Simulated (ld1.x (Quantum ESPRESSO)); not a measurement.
**How the radius of the p waves shapes a TM potential for Os**

Aim: generate and test one potential in full, then change the radius of the p waves and see what happens to hardness, ghosts and transferability.

Program: ld1.x (Quantum ESPRESSO) 7.5. Reference atom: PBE, scalar-relativistic, spherical and spin-unpolarised. All values are calculated.

1 further run of the same task is left out (it didn't finish).

## Step 1: Settings

The settings as typed:

- element: osmium (Os, Z = 76)
- type: norm-conserving Troullier–Martins (Kleinman–Bylander form)
- frozen core: [Xe] 4f14
- valence charge: 8
- reference configuration: 5d5 6s0 6p0 (charge +3)
- partial waves: 6p (bound, empty): rc 2.12 bohr; 5d (bound): rc 1.45 bohr; 6s (bound, empty): rc 1.90 bohr
- local potential: the s channel
- core correction: a·sin(br)/r model core inside 1.00 bohr

## Step 2: The first potential

The input, Os.in:

```
 &input
   title='Os', zed=76., rel=1, dft='PBE', iswitch=3,
   config='[Xe] 4f14 5d5 6s0 6p0',
   nld=3, rlderiv=2.30, eminld=-5.0, emaxld=5.0, deld=0.02
 /
 &inputp
   pseudotype=2, tm=.true., lloc=0,
   nlcc=.true., rcore=1.00,
   file_pseudopw='Os.UPF', file_wfcaegen='ae.wfc', file_wfcncgen='nc.wfc', file_beta='beta', file_chi='chi'
 /
3
6P  2  1   0.00   0.00  2.12  2.12  0.0
5D  3  2   5.00   0.00  1.45  1.45  0.0
6S  1  0   0.00   0.00  1.90  1.90  0.0
 &test
   configts(1)='5d5 6s0 6p0'
 /
```

Started as:

```bash
ld1.x < Os.in > Os.out
```

The output, Os.out (without the banner and most projector matrices):

```text
     Program LD1 v.7.5
     --------------------------- All-electron run ----------------------------

     Os
     scalar relativistic calculation

     atomic number is 76.00
     dft =PBE   lsd =0 sic =0 latt =0  beta=0.20 tr2=1.0E-14
     Exchange-correlation= PBE
                           (   1   4   3   4   0   0   0)
     mesh =1275 r(mesh) =  98.91557 a.u. xmin = -7.00 dx = 0.01250
     1 Ry =  13.60569312 eV, c = 137.03599908

     n l     nl                  e(Ry)          e(Ha)          e(eV)
     1 0     1S 1( 2.00)     -5432.4306     -2716.2153    -73911.9843
     2 0     2S 1( 2.00)      -947.9764      -473.9882    -12897.8758
     2 1     2P 1( 6.00)      -825.6379      -412.8190    -11233.3762
     3 0     3S 1( 2.00)      -222.3520      -111.1760     -3025.2532
     3 1     3P 1( 6.00)      -186.4372       -93.2186     -2536.6078
     4 0     4S 1( 2.00)       -48.7170       -24.3585      -662.8279
     4 1     4P 1( 6.00)       -36.9396       -18.4698      -502.5892
     3 2     3D 1(10.00)      -146.3511       -73.1755     -1991.2080
     5 0     5S 1( 2.00)        -8.9837        -4.4918      -122.2292
     5 1     5P 1( 6.00)        -5.9740        -2.9870       -81.2802
     4 2     4D 1(10.00)       -22.3262       -11.1631      -303.7636
     4 3     4F 1(14.00)        -6.0895        -3.0447       -82.8513
     5 2     5D 1( 5.00)        -2.5713        -1.2856       -34.9842
     6 0     6S 1( 0.00)        -2.2371        -1.1185       -30.4368
     6 1     6P 1( 0.00)        -1.6221        -0.8111       -22.0702

     final scf error:  7.9E-15 reached in  34 iterations

     Etot =  -34503.648948 Ry,  -17251.824474 Ha, -469446.059215 eV

     Ekin =   38252.739528 Ry,   19126.369764 Ha,  520455.035128 eV
     Encl =  -85357.863518 Ry,  -42678.931759 Ha,-1161352.896661 eV
     Eh   =   13276.032183 Ry,    6638.016092 Ha,  180629.619778 eV
     Exc  =    -674.557141 Ry,    -337.278571 Ha,   -9177.817459 eV

     normalization and overlap integrals

     s(1S/1S) =  1.000000  <r> =   0.0177  <r2> =    0.0004  r(max) =   0.0110
     s(2S/2S) =  1.000000  <r> =   0.0749  <r2> =    0.0066  r(max) =   0.0636
     s(2P/2P) =  1.000000  <r> =   0.0673  <r2> =    0.0055  r(max) =   0.0520
     s(3S/3S) =  1.000000  <r> =   0.1939  <r2> =    0.0430  r(max) =   0.1794
     s(3P/3P) =  1.000000  <r> =   0.1945  <r2> =    0.0439  r(max) =   0.1772
     s(4S/4S) =  1.000000  <r> =   0.4318  <r2> =    0.2104  r(max) =   0.4042
     s(4P/4P) =  1.000000  <r> =   0.4594  <r2> =    0.2400  r(max) =   0.4250
     s(3D/3D) =  1.000000  <r> =   0.1762  <r2> =    0.0364  r(max) =   0.1450
     s(5S/5S) =  1.000000  <r> =   1.0034  <r2> =    1.1294  r(max) =   0.9110
     s(5P/5P) =  1.000000  <r> =   1.1595  <r2> =    1.5183  r(max) =   1.0323
     s(4D/4D) =  1.000000  <r> =   0.4890  <r2> =    0.2767  r(max) =   0.4357
     s(4F/4F) =  1.000000  <r> =   0.5559  <r2> =    0.3809  r(max) =   0.4042
     s(5D/5D) =  1.000000  <r> =   1.6081  <r2> =    2.9922  r(max) =   1.3255
     s(6S/6S) =  1.000000  <r> =   2.4609  <r2> =    6.7557  r(max) =   2.2407
     s(6P/6P) =  1.000000  <r> =   2.9871  <r2> =    9.9531  r(max) =   2.7027

     ------------------------ End of All-electron run ------------------------

     --------------------- Generating NC pseudopotential ---------------------

      Generating local pot.: lloc=0, matching radius rcloc =   1.9000

      Computing core charge for nlcc:

       r > 1.01 : true rho core
       r < 1.01 : rho core = a sin(br)/r    a=  22.85  b=   2.42

      Integrated core pseudo-charge :  15.60

      Wfc   6P  rcut= 2.105  Using Troullier-Martins method

      Wfc   5D  rcut= 1.447  Using Troullier-Martins method

     ------------------- End of pseudopotential generation -------------------

     [... the all-electron block is printed once more ...]


     Computing logarithmic derivative in   2.31182
     Computing logarithmic derivative in   2.31182
     Computing the partial wave expansion
       no projector for channel:   0
     R is outside the sphere for l=    1 j= 0.00
     R is outside the sphere for l=    2 j= 0.00

     ---------------------- Testing the pseudopotential ----------------------

     Os
     scalar relativistic calculation

     atomic number is 76.00   valence charge is  8.00
     dft =PBE   lsd =0 sic =0 latt =0  beta=0.20 tr2=1.0E-14
     mesh =1275 r(mesh) =  98.91557 xmin = -7.00 dx = 0.01250

     n l     nl             e AE (Ry)        e PS (Ry)    De AE-PS (Ry)
     3 2     5D   1( 5.00)       -2.57129       -2.57129       -0.00001
     1 0     6S   1( 0.00)       -2.23706       -2.23706       -0.00000
     2 1     6P   1( 0.00)       -1.62213       -1.62213       -0.00001

     eps = 2.7E-16  iter =  4

     Etot =  -34503.648948 Ry,  -17251.824474 Ha, -469446.059215 eV
     Etotps =   -54.924187 Ry,     -27.462094 Ha,    -747.281638 eV

     Ekin =      22.876899 Ry,      11.438450 Ha,     311.256074 eV
     Encl =     -28.646280 Ry,     -14.323140 Ha,    -389.752491 eV
     Ehrt =      13.994652 Ry,       6.997326 Ha,     190.406937 eV
     Ecxc =     -35.408879 Ry,     -17.704440 Ha,    -481.762344 eV
     (Ecc =     -28.557155 Ry,     -14.278577 Ha,    -388.539886 eV)
     Epseu=     -27.740580 Ry,     -13.870290 Ha,    -377.429814 eV

     ---------------------- End of pseudopotential test ----------------------
```

Wall time 1.8 s (1 thread, shared host). This counts the later configuration tests of the new file too.

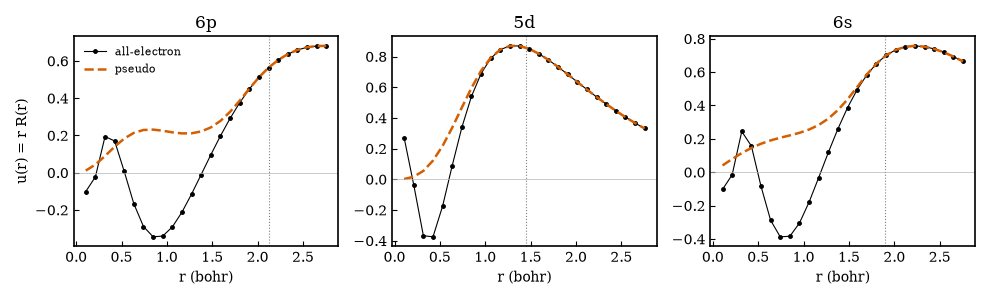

Bound waves of the atom and their pseudo partners (6p, 5d, 6s), with the matching radii dotted. The curves join 26 sampled radii, too few to resolve the innermost nodes.

## Step 3: Configuration tests

The input, Os.test.in:

```
 &input
   title='Os', zed=76., rel=1, dft='PBE', iswitch=2,
   config='[Xe] 4f14 5d5 6s0 6p0'
 /
 &test
   file_pseudo='Os.UPF', nconf=8,
   configts(1)='5d5 6s0 6p0',
   configts(2)='5d6 6s2 6p0',
   configts(3)='5d6 6s1 6p0',
   configts(4)='5d6 6s0 6p0',
   configts(5)='5d6 6s0 6p2',
   configts(6)='5d6 6s1 6p1',
   configts(7)='5d6 6s0 6p1',
   configts(8)='5d6 6s1.5 6p0'
 /
```

Started as:

```bash
ld1.x < Os.test.in > Os.test.out
```

Os.test.out, the pseudopotential blocks:

```text
     ---------------------- Testing the pseudopotential ----------------------

     Os
     scalar relativistic calculation

     atomic number is 76.00   valence charge is  8.00
     dft =PBE   lsd =0 sic =0 latt =0  beta=0.20 tr2=1.0E-14
     mesh =1275 r(mesh) =  98.91557 xmin = -7.00 dx = 0.01250

     n l     nl             e AE (Ry)        e PS (Ry)    De AE-PS (Ry)
     3 2     5D   1( 5.00)       -2.57129       -2.57129       -0.00001
     1 0     6S   1( 0.00)       -2.23706       -2.23706       -0.00000
     2 1     6P   1( 0.00)       -1.62213       -1.62213       -0.00001

     eps = 1.9E-16  iter =  4

     Etot =  -34503.648948 Ry,  -17251.824474 Ha, -469446.059215 eV
     Etotps =   -54.924187 Ry,     -27.462094 Ha,    -747.281637 eV

     Ekin =      22.876900 Ry,      11.438450 Ha,     311.256075 eV
     Encl =     -28.646280 Ry,     -14.323140 Ha,    -389.752491 eV
     Ehrt =      13.994652 Ry,       6.997326 Ha,     190.406937 eV
     Ecxc =     -35.408879 Ry,     -17.704440 Ha,    -481.762344 eV
     (Ecc =     -28.557155 Ry,     -14.278577 Ha,    -388.539886 eV)
     Epseu=     -27.740580 Ry,     -13.870290 Ha,    -377.429814 eV

     ---------------------- End of pseudopotential test ----------------------

     ---------------------- Testing the pseudopotential ----------------------

     Os
     scalar relativistic calculation

     atomic number is 76.00   valence charge is  8.00
     dft =PBE   lsd =0 sic =0 latt =0  beta=0.20 tr2=1.0E-14
     mesh =1275 r(mesh) =  98.91557 xmin = -7.00 dx = 0.01250

     n l     nl             e AE (Ry)        e PS (Ry)    De AE-PS (Ry)
     3 2     5D   1( 6.00)       -0.45972       -0.45274       -0.00699  !
     1 0     6S   1( 2.00)       -0.45176       -0.45480        0.00304
     2 1     6P   1( 0.00)       -0.09329       -0.09642        0.00313

     eps = 4.4E-15  iter = 14

     Etot =  -34507.716204 Ry,  -17253.858102 Ha, -469501.397053 eV
     Etotps =   -58.987460 Ry,     -29.493730 Ha,    -802.565285 eV
     dEtot_ae =      -4.067256 Ry
     dEtot_ps =      -4.063273 Ry,   Delta E=      -0.003983 Ry

     Ekin =      24.204012 Ry,      12.102006 Ha,     329.312363 eV
     Encl =     -45.638934 Ry,     -22.819467 Ha,    -620.949336 eV
     Ehrt =      27.745734 Ry,      13.872867 Ha,     377.499943 eV
     Ecxc =     -37.191238 Ry,     -18.595619 Ha,    -506.012570 eV
     (Ecc =     -28.557155 Ry,     -14.278577 Ha,    -388.539886 eV)
     Epseu=     -28.107034 Ry,     -14.053517 Ha,    -382.415685 eV

     ---------------------- End of pseudopotential test ----------------------

     ---------------------- Testing the pseudopotential ----------------------

     Os
     scalar relativistic calculation

     atomic number is 76.00   valence charge is  8.00
     dft =PBE   lsd =0 sic =0 latt =0  beta=0.20 tr2=1.0E-14
     mesh =1275 r(mesh) =  98.91557 xmin = -7.00 dx = 0.01250

     n l     nl             e AE (Ry)        e PS (Ry)    De AE-PS (Ry)
     3 2     5D   1( 6.00)       -1.03916       -1.02791       -0.01125  !
     1 0     6S   1( 1.00)       -0.96585       -0.96813        0.00228
     2 1     6P   1( 0.00)       -0.52175       -0.52520        0.00345

     eps = 3.9E-15  iter = 16

     Etot =  -34507.012330 Ry,  -17253.506165 Ha, -469491.820349 eV
     Etotps =   -58.280549 Ry,     -29.140274 Ha,    -792.947264 eV
     dEtot_ae =      -3.363381 Ry
     dEtot_ps =      -3.356362 Ry,   Delta E=      -0.007020 Ry

     Ekin =      24.760699 Ry,      12.380350 Ha,     336.886477 eV
     Encl =     -40.434980 Ry,     -20.217490 Ha,    -550.145928 eV
     Ehrt =      23.382535 Ry,      11.691267 Ha,     318.135593 eV
     Ecxc =     -36.815129 Ry,     -18.407565 Ha,    -500.895350 eV
     (Ecc =     -28.557155 Ry,     -14.278577 Ha,    -388.539886 eV)
     Epseu=     -29.173674 Ry,     -14.586837 Ha,    -396.928056 eV

     ---------------------- End of pseudopotential test ----------------------

     ---------------------- Testing the pseudopotential ----------------------

     Os
     scalar relativistic calculation

     atomic number is 76.00   valence charge is  8.00
     dft =PBE   lsd =0 sic =0 latt =0  beta=0.20 tr2=1.0E-14
     mesh =1275 r(mesh) =  98.91557 xmin = -7.00 dx = 0.01250

     n l     nl             e AE (Ry)        e PS (Ry)    De AE-PS (Ry)
     3 2     5D   1( 6.00)       -1.68483       -1.66885       -0.01598  !
     1 0     6S   1( 0.00)       -1.52855       -1.52896        0.00041
     2 1     6P   1( 0.00)       -1.01023       -1.01216        0.00193

     eps = 3.5E-15  iter =  7

     Etot =  -34505.769134 Ry,  -17252.884567 Ha, -469474.905810 eV
     Etotps =   -57.035540 Ry,     -28.517770 Ha,    -776.008048 eV
     dEtot_ae =      -2.120186 Ry
     dEtot_ps =      -2.111352 Ry,   Delta E=      -0.008833 Ry

     Ekin =      25.306988 Ry,      12.653494 Ha,     344.319106 eV
     Encl =     -34.647648 Ry,     -17.323824 Ha,    -471.405271 eV
     Ehrt =      19.113598 Ry,       9.556799 Ha,     260.053747 eV
     Ecxc =     -36.402430 Ry,     -18.201215 Ha,    -495.280289 eV
     (Ecc =     -28.557155 Ry,     -14.278577 Ha,    -388.539886 eV)
     Epseu=     -30.406047 Ry,     -15.203023 Ha,    -413.695341 eV

     ---------------------- End of pseudopotential test ----------------------

     ---------------------- Testing the pseudopotential ----------------------

     Os
     scalar relativistic calculation

     atomic number is 76.00   valence charge is  8.00
     dft =PBE   lsd =0 sic =0 latt =0  beta=0.20 tr2=1.0E-14
     mesh =1275 r(mesh) =  98.91557 xmin = -7.00 dx = 0.01250

     n l     nl             e AE (Ry)        e PS (Ry)    De AE-PS (Ry)
     3 2     5D   1( 6.00)       -0.68651       -0.67561       -0.01090  !
     1 0     6S   1( 0.00)       -0.61347       -0.61488        0.00141
     2 1     6P   1( 2.00)       -0.20604       -0.20801        0.00197

     eps = 6.9E-15  iter = 14

     Etot =  -34506.947840 Ry,  -17253.473920 Ha, -469490.942921 eV
     Etotps =   -58.219754 Ry,     -29.109877 Ha,    -792.120106 eV
     dEtot_ae =      -3.298892 Ry
     dEtot_ps =      -3.295567 Ry,   Delta E=      -0.003325 Ry

     Ekin =      25.298154 Ry,      12.649077 Ha,     344.198919 eV
     Encl =     -43.234037 Ry,     -21.617019 Ha,    -588.229046 eV
     Ehrt =      26.034650 Ry,      13.017325 Ha,     354.219465 eV
     Ecxc =     -36.965322 Ry,     -18.482661 Ha,    -502.938830 eV
     (Ecc =     -28.557155 Ry,     -14.278577 Ha,    -388.539886 eV)
     Epseu=     -29.353199 Ry,     -14.676599 Ha,    -399.370613 eV

     ---------------------- End of pseudopotential test ----------------------

     ---------------------- Testing the pseudopotential ----------------------

     Os
     scalar relativistic calculation

     atomic number is 76.00   valence charge is  8.00
     dft =PBE   lsd =0 sic =0 latt =0  beta=0.20 tr2=1.0E-14
     mesh =1275 r(mesh) =  98.91557 xmin = -7.00 dx = 0.01250

     n l     nl             e AE (Ry)        e PS (Ry)    De AE-PS (Ry)
     3 2     5D   1( 6.00)       -0.58188       -0.57228       -0.00961  !
     1 0     6S   1( 1.00)       -0.54099       -0.54282        0.00182
     2 1     6P   1( 1.00)       -0.15568       -0.15801        0.00233

     eps = 8.5E-15  iter = 10

     Etot =  -34507.344500 Ry,  -17253.672250 Ha, -469496.339761 eV
     Etotps =   -58.615950 Ry,     -29.307975 Ha,    -797.510628 eV
     dEtot_ae =      -3.695552 Ry
     dEtot_ps =      -3.691763 Ry,   Delta E=      -0.003789 Ry

     Ekin =      24.741515 Ry,      12.370758 Ha,     336.625461 eV
     Encl =     -44.355424 Ry,     -22.177712 Ha,    -603.486286 eV
     Ehrt =      26.808992 Ry,      13.404496 Ha,     364.754924 eV
     Ecxc =     -37.065519 Ry,     -18.532760 Ha,    -504.302078 eV
     (Ecc =     -28.557155 Ry,     -14.278577 Ha,    -388.539886 eV)
     Epseu=     -28.745514 Ry,     -14.372757 Ha,    -391.102647 eV

     ---------------------- End of pseudopotential test ----------------------

     ---------------------- Testing the pseudopotential ----------------------

     Os
     scalar relativistic calculation

     atomic number is 76.00   valence charge is  8.00
     dft =PBE   lsd =0 sic =0 latt =0  beta=0.20 tr2=1.0E-14
     mesh =1275 r(mesh) =  98.91557 xmin = -7.00 dx = 0.01250

     n l     nl             e AE (Ry)        e PS (Ry)    De AE-PS (Ry)
     3 2     5D   1( 6.00)       -1.14365       -1.13148       -0.01217  !
     1 0     6S   1( 0.00)       -1.03971       -1.04157        0.00185
     2 1     6P   1( 1.00)       -0.58007       -0.58291        0.00284

     eps = 4.8E-15  iter = 14

     Etot =  -34506.560705 Ry,  -17253.280353 Ha, -469485.675687 eV
     Etotps =   -57.829916 Ry,     -28.914958 Ha,    -786.816091 eV
     dEtot_ae =      -2.911757 Ry
     dEtot_ps =      -2.905729 Ry,   Delta E=      -0.006028 Ry

     Ekin =      25.308783 Ry,      12.654392 Ha,     344.343539 eV
     Encl =     -39.350694 Ry,     -19.675347 Ha,    -535.393463 eV
     Ehrt =      22.647166 Ry,      11.323583 Ha,     308.130389 eV
     Ecxc =     -36.695949 Ry,     -18.347974 Ha,    -499.273817 eV
     (Ecc =     -28.557155 Ry,     -14.278577 Ha,    -388.539886 eV)
     Epseu=     -29.739223 Ry,     -14.869611 Ha,    -404.622739 eV

     ---------------------- End of pseudopotential test ----------------------

     ---------------------- Testing the pseudopotential ----------------------

     Os
     scalar relativistic calculation

     atomic number is 76.00   valence charge is  8.00
     dft =PBE   lsd =0 sic =0 latt =0  beta=0.20 tr2=1.0E-14
     mesh =1275 r(mesh) =  98.91557 xmin = -7.00 dx = 0.01250

     n l     nl             e AE (Ry)        e PS (Ry)    De AE-PS (Ry)
     3 2     5D   1( 6.00)       -0.74007       -0.73111       -0.00896  !
     1 0     6S   1( 1.50)       -0.70182       -0.70465        0.00283
     2 1     6P   1( 0.00)       -0.29791       -0.30151        0.00360

     eps = 2.7E-15  iter = 15

     Etot =  -34507.428566 Ry,  -17253.714283 Ha, -469497.483529 eV
     Etotps =   -58.698224 Ry,     -29.349112 Ha,    -798.630020 eV
     dEtot_ae =      -3.779617 Ry
     dEtot_ps =      -3.774037 Ry,   Delta E=      -0.005581 Ry

     Ekin =      24.482179 Ry,      12.241090 Ha,     333.097017 eV
     Encl =     -43.121898 Ry,     -21.560949 Ha,    -586.703314 eV
     Ehrt =      25.566821 Ry,      12.783411 Ha,     347.854326 eV
     Ecxc =     -37.009152 Ry,     -18.504576 Ha,    -503.535162 eV
     (Ecc =     -28.557155 Ry,     -14.278577 Ha,    -388.539886 eV)
     Epseu=     -28.616174 Ry,     -14.308087 Ha,    -389.342886 eV

     ---------------------- End of pseudopotential test ----------------------
```

Excitation and ionisation energies from 5d5 6s0 6p0, with the error of the potential.

```tsv
valence configuration	charge	ΔE all-electron (eV)	error AE − PS (meV)
5d6 6s2 6p0	0	-55.338	-54
5d6 6s1 6p0	+1	-45.761	-96
5d6 6s0 6p0	+2	-28.847	-120
5d6 6s0 6p2	0	-44.884	-45
5d6 6s1 6p1	0	-50.281	-52
5d6 6s0 6p1	+1	-39.616	-82
5d6 6s1.5 6p0	+0.5	-51.424	-76
```

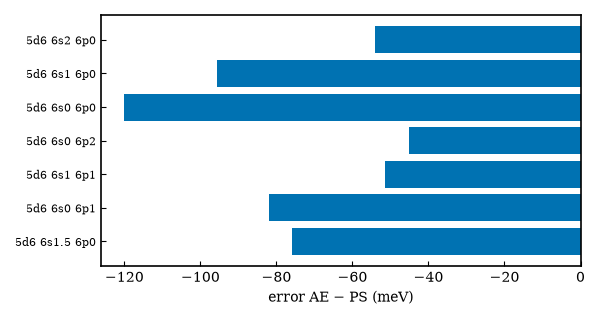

Error of the potential in each test configuration.

## Step 4: Logarithmic derivatives

Taken from the files of the generation run. The phase is arctan(r·u′/u) with u = r·R, unwrapped, with energies in Ry. A pole is an energy at which the radial function vanishes at the test radius. The pseudo phase is shifted by a multiple of π to meet the all-electron one at the reference energy. Levels narrower than the energy grid can be missing from the poles. The last column is the largest difference on the grid between −1 and +1 Ry.

| channel | radius (bohr) | reference (Ry) | poles AE | poles PS | window around the reference with phases within 0.05 rad (Ry) | largest difference near zero (rad) |
| --- | --- | --- | --- | --- | --- | --- |
| s | 2.31 | -2.24 | 1.28 | -0.01, 3.89 | below -0.8 | 1.027 |
| p | 2.31 | -1.62 | 3.47 | 2.39 | -4.8 to -0.9 | 0.095 |
| d | 2.31 | -2.57 | -1.84 | -1.81 | below 0.0 | 0.162 |

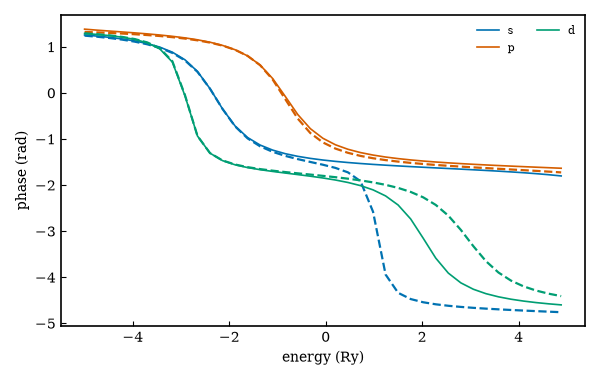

Phases by channel: all-electron solid, pseudo dashed.

## Step 5: Cutoff and ghost test in a Bessel basis

This step uses the generator's waves and projectors in a separate script. Basis: spherical Bessel functions vanishing at 20 bohr, q² up to the cutoff; potential fixed at the reference.

All-electron valence levels (Ry): 6p -1.6221, 5d -2.5713, 6s -2.2371. The lowest levels of each channel (Ry) by cutoff; the last column sums, over occupied levels, occupation times the distance from the level at 400 Ry. A positive value at high cutoff is not a bound level.

```csv
cutoff (Ry),p #1,p #2,d #1,s #1,f #1,Σ f·Δε (mRy)
8,-4.3721,-1.0146,-1.7818,-2.1708,-0.6840,3947.5
12,-18.7865,-1.3552,-2.0953,-2.1917,-0.6844,2379.9
21,-47.6194,-1.5897,-2.5022,-2.2310,-0.6862,345.5
30,-50.7023,-1.6187,-2.5644,-2.2321,-0.6863,34.3
35,-50.7795,-1.6197,-2.5698,-2.2343,-0.6864,7.6
40,-50.9002,-1.6199,-2.5703,-2.2358,-0.6864,4.9
50,-52.0507,-1.6207,-2.5705,-2.2361,-0.6865,3.8
70,-53.2454,-1.6219,-2.5712,-2.2368,-0.6865,0.4
90,-53.5724,-1.6220,-2.5713,-2.2369,-0.6866,0.1
400,-53.7778,-1.6221,-2.5713,-2.2371,-0.6866,0.0
```

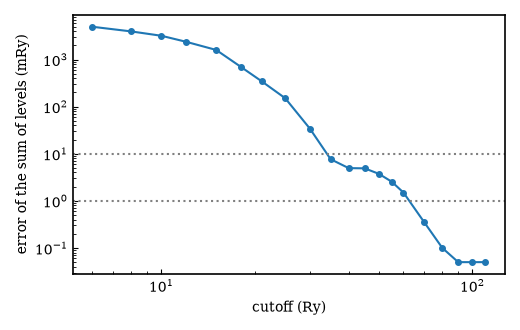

Occupation-weighted error of the valence levels against the cutoff; the dotted lines mark 10 and 1 mRy.

The sum stays within 10 mRy from 35 Ry and within 1 mRy from 70 Ry. The sum leaves out empty levels, which can need more. Ghost test: ghost state, bound below the all-electron valence or empty levels of the same l: p at -731.7 eV.

(Part 1 of 2 ends here.)
